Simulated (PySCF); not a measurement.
# Excited-state calculation of C3H4F2

The run: excited-state calculation of C3H4F2. Method and program: TDDFT PBE0/def2-SVPD, vertical, gas phase, core orbitals frozen in the response (PySCF 2.14.0).

The geometry comes from this level: GFN2-xTB.

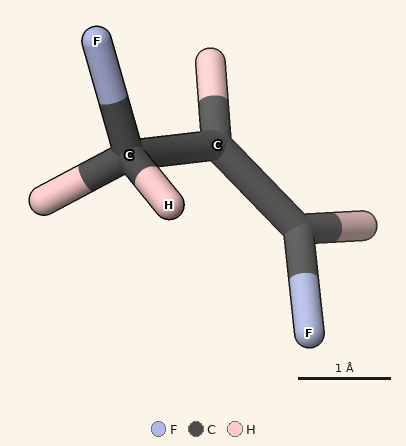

**Figure 1.** The input geometry (stick view, seen at a tilt). Bond lengths as drawn: C–C 1.32 to 1.50 Å, C–F 1.34 to 1.37 Å and C–H 1.08 to 1.10 Å.

### Input file
```
{"job": {"kind": "uv", "xc": "PBE0", "basis": "def2-SVPD", "nstates": 6, "ntriplets": 2}, "charge": 0, "multiplicity": 1}
F      1.212955    -1.181310    -1.166294
C      1.346828    -0.140440    -0.327981
C      0.308699     0.408053     0.273489
C     -1.101621    -0.055497     0.093075
F     -1.846297     0.233611     1.208078
H      2.374957     0.172538    -0.232846
H      0.456537     1.242007     0.939756
H     -1.582586     0.464391    -0.746065
H     -1.155909    -1.137359    -0.066392
```

The first line tells a small driver script what to run in PySCF; the rest is the geometry in Å.

Run as:
```bash
OMP_NUM_THREADS=1 python <driver script> task.json out
```

### What the program printed
```
coarse grid: 7912 points
cycle   1  E = -315.7306375908  dE =  5.307e-01  |g| = 5.221e-01  |ddm| = 3.749e+00
cycle   2  E = -315.6909935618  dE =  3.964e-02  |g| = 7.248e-01  |ddm| = 1.160e+00
cycle   3  E = -315.7789183349  dE = -8.792e-02  |g| = 5.560e-02  |ddm| = 6.286e-01
cycle   4  E = -315.7794822442  dE = -5.639e-04  |g| = 1.822e-02  |ddm| = 9.461e-02
cycle   5  E = -315.7795617447  dE = -7.950e-05  |g| = 4.255e-03  |ddm| = 3.423e-02
cycle   6  E = -315.7795651094  dE = -3.365e-06  |g| = 1.737e-03  |ddm| = 6.748e-03
final grid: 78320 points
cycle   7  E = -315.8232726052  dE = -2.224e-05  |g| = 6.122e-03  |ddm| = 5.425e-02
cycle   8  E = -315.8232674934  dE =  5.112e-06  |g| = 8.259e-03  |ddm| = 1.473e-02
cycle   9  E = -315.8232806970  dE = -1.320e-05  |g| = 7.950e-04  |ddm| = 7.882e-03
cycle  10  E = -315.8232808261  dE = -1.291e-07  |g| = 1.263e-04  |ddm| = 9.541e-04
cycle  11  E = -315.8232808289  dE = -2.814e-09  |g| = 5.311e-05  |ddm| = 2.161e-04
cycle  12  E = -315.8232808295  dE = -5.530e-10  |g| = 2.162e-05  |ddm| = 8.080e-05
```

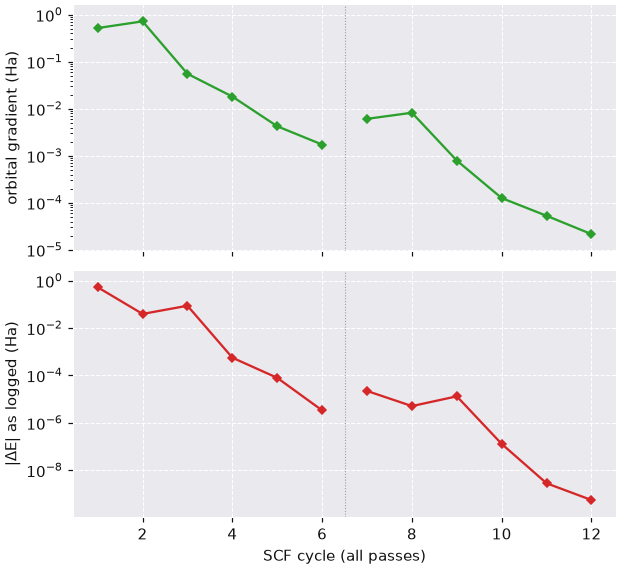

**Figure 2.** Convergence of the self-consistent field: orbital gradient and size of the energy change against the SCF cycle. The dotted line marks the change from a coarse to the final integration grid. The first 6 cycles use a coarse grid, the final grid takes over at cycle 7, and the field converges after 12 cycles in all.

```
converged SCF energy = -315.8232808295

Static polarisability (au): isotropic 39.283, principal 30.510 36.955 50.384

Singlet excitations
state   eV       nm        f      main configurations
  1   7.1825    172.6   0.02075   H->L+1 0.92
  2   7.3833    167.9   0.29681   H->L 0.84
  3   7.8249    158.4   0.03160   H->L+2 0.89
  4   8.3019    149.3   0.00298   H-1->L 0.85, H->L+3 0.11
  5   8.3583    148.3   0.01003   H->L+3 0.82, H-1->L 0.11
  6   8.8364    140.3   0.00191   H->L+4 0.89

Triplet excitations (Tamm-Dancoff, eV): 4.3989 6.9660
```

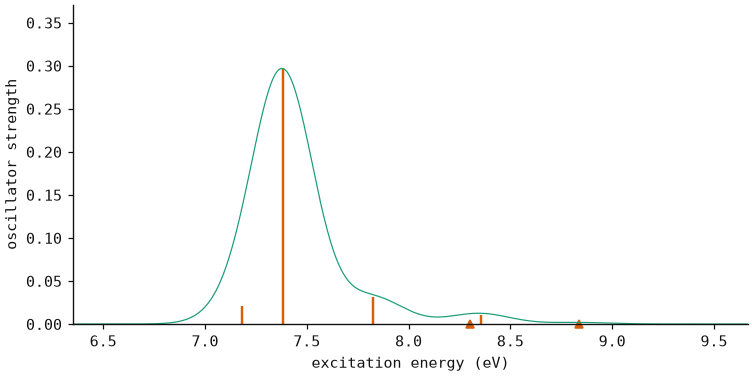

**Figure 3.** Computed excitations as sticks (degenerate states added up, dark ones marked on the axis), with a Gaussian envelope of 0.35 eV full width at half maximum, scaled to the tallest. Of the 6 states the lowest lies at 7.18 eV (f = 0.021); the strongest line is at 7.38 eV, or 168 nm (f = 0.297).

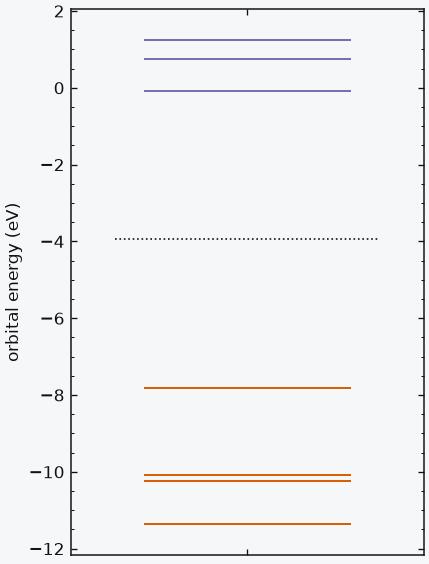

**Figure 4.** Orbital energies near the frontier; the dotted line parts filled from empty levels, and levels within 0.02 eV of each other stand side by side. Highest filled −7.82 eV, lowest empty −0.08 eV, 7.74 eV apart.

### Summary

| quantity | value |
| --- | --- |
| outcome | converged |
| total energy | −315.823281 hartree |
| HOMO | −7.82 eV |
| LUMO | −0.08 eV |
| dipole moment | 1.47 D |
| mean polarisability | 39.28 a.u. |
| lowest singlet excitation | 7.18 eV |
| hardware | 1 CPU thread, shared host |
| wall time | 7 s |
| peak memory | 0.57 GiB |

Hardware used: one thread of AMD EPYC 7B13. The machine was shared with other jobs.
